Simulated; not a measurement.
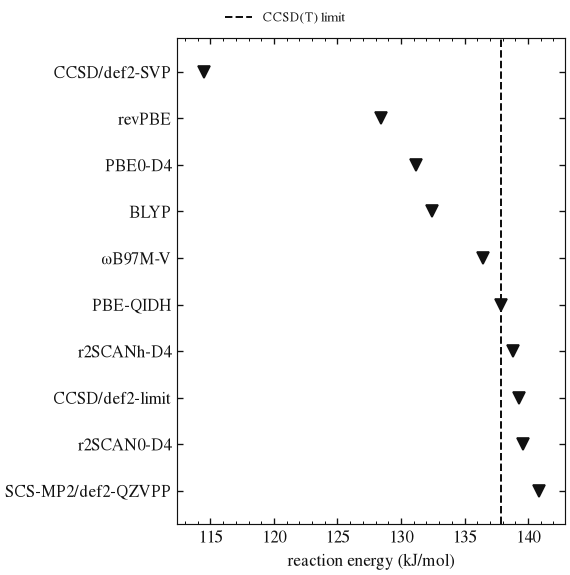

Electronic reaction energy of BSiNH₅F (N[SiH2]BF) + CH₄ClISi (C[SiH](Cl)I) → BSiH₄F (FB[SiH3]) + CH₅ClINSi (NC[SiH](Cl)I) (SMILES in brackets) at several levels (functionals in def2-TZVPP unless a basis is named), isolated molecules at PBE0-D4 triple-zeta geometries, minima by their frequencies, no zero-point or thermal terms. The line is frozen-core CCSD(T) at the basis limit (MP2 extrapolated from triple and quadruple zeta, plus CCSD(T) less MP2 in a smaller set). PBE-QIDH holds a correlation term that converges slowly with the basis, so part of the distance to the limit is basis error. No dispersion term is added to revPBE, BLYP and PBE-QIDH. The distance of CCSD/def2-SVP and SCS-MP2/def2-QZVPP to the limit includes basis error. Core potentials past Kr.

What range do the values span, the line included?

From 114.5 kJ/mol (CCSD/def2-SVP) to 140.8 kJ/mol (SCS-MP2/def2-QZVPP).

Give the values.

| level | kJ/mol | less CCSD(T) limit |
| --- | --- | --- |
| CCSD/def2-SVP | 114.5 | −23.4 |
| revPBE | 128.4 | −9.5 |
| PBE0-D4 | 131.2 | −6.7 |
| BLYP | 132.5 | −5.4 |
| ωB97M-V | 136.5 | −1.4 |
| PBE-QIDH | 137.9 | 0.0 |
| r2SCANh-D4 | 138.8 | 1.0 |
| CCSD/def2-limit | 139.3 | 1.4 |
| r2SCAN0-D4 | 139.6 | 1.7 |
| SCS-MP2/def2-QZVPP | 140.8 | 3.0 |
| CCSD(T) limit | 137.9 | 0.0 |

Note: outer-core shells are correlated without core-valence functions, which makes the correlated values less sure; spin-orbit coupling is left out, and with I it can shift these values; one conformer of each flexible molecule.
